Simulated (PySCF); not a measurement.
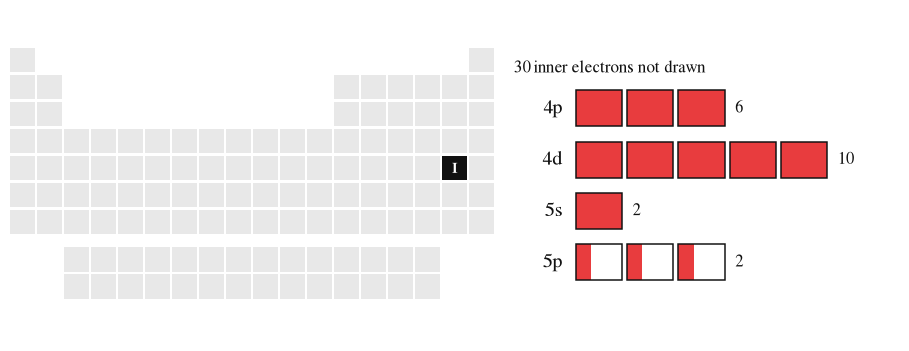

*Left, the place of iodine in the periodic table; right, the outer shells of the nominal configuration: a box for each of the 2l + 1 orbitals, shaded by the share of the shell that is filled, with the electron count at the right.*

**I³⁺: atomic calculation**

I³⁺, configuration 1s2 2s2 2p6 3s2 3p6 3d10 4s2 4p6 4d10 5s2 5p2, multiplicity 3. Computed at this level: unrestricted PBE0, aug-cc-pVQZ-DK3, spin-free X2C-1e, Gaussian nucleus (PySCF).

### Input file
```python
from pyscf import gto, scf, dft, mp, cc
import basis_set_exchange as bse
mol = gto.M(atom="I 0 0 0", charge=3, spin=2, symmetry="D2h",
            basis=gto.basis.parse(bse.get_basis("aug-cc-pVQZ-DK3", elements=["I"], fmt="nwchem")),
            nucmod="G")
mf = dft.UKS(mol, xc="PBE0").sfx2c1e()
mf.irrep_nelec = {'Ag': (9, 9), 'B1g': (2, 2), 'B2g': (2, 2), 'B3g': (2, 2), 'B1u': (4, 3), 'B2u': (4, 3), 'B3u': (3, 3)}
mf.kernel()
```

The script is an equivalent of what the driver set up; the driver started from orbitals of its own, so the log can be shorter than this script's would be, and it computed the properties (radii, ⟨L²⟩, response) afterwards. It held the occupations shell by shell, which the script's counts by irreducible representation don't always enforce.

Hardware: 1 CPU thread, shared host.

### Output (extracts)
```
damping factor = 0
level_shift factor = 0
DIIS = <class 'pyscf.scf.diis.CDIIS'>
diis_start_cycle = 1
diis_space = 10
diis_damp = 0
SCF conv_tol = 1e-09
SCF conv_tol_grad = None
number electrons alpha = 26  beta = 24
XC functionals = PBE0
    C. Adamo and V. Barone.,  J. Chem. Phys. 110, 6158 (1999)
    M. Ernzerhof and G. E. Scuseria.,  J. Chem. Phys. 110, 5029 (1999)
cycle= 1 E= -7112.7768979691  delta_E= -0.00668  |g|= 0.0146  |ddm|= 1.05
cycle= 2 E= -7112.77694084918  delta_E= -4.29e-05  |g|= 0.0023  |ddm|= 0.046
cycle= 3 E= -7112.77694216881  delta_E= -1.32e-06  |g|= 0.00131  |ddm|= 0.0197
cycle= 4 E= -7112.7769424254  delta_E= -2.57e-07  |g|= 0.00012  |ddm|= 0.00569
cycle= 5 E= -7112.77694243342  delta_E= -8.02e-09  |g|= 3.25e-06  |ddm|= 0.000538
cycle= 6 E= -7112.77694243343  delta_E= -4.55e-12  |g|= 1.1e-07  |ddm|= 2.99e-05
converged SCF energy = -7112.77694243343  <S^2> = 2.0021246  2S+1 = 3.0014161
```

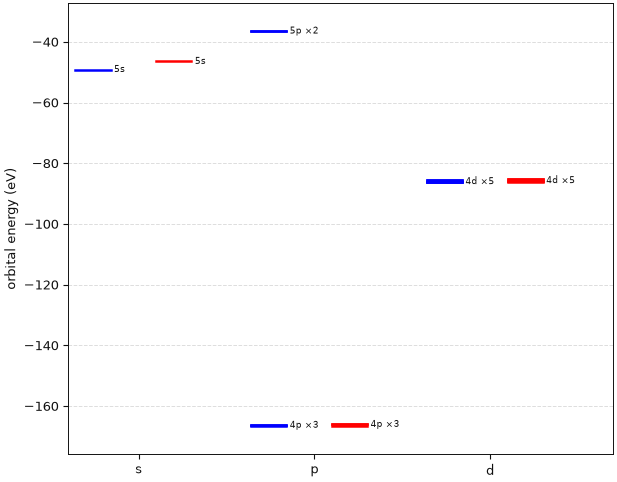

*Orbital energies of the mean field, from the top down to −166.7 eV, by angular momentum, α spin at the left of each column and β at the right; ×n counts the orbitals under one label.*

The highest filled orbital is 5p α at −36.5 eV, the lowest empty one p α at −33.8 eV.

### Key numbers

```tsv
quantity	value
outcome	converged
total energy	−7112.7769 hartree
⟨S²⟩	2.002
⟨L²⟩	2.01
SCF iterations	6
CPU time	2.1 s (integrals apart)
```
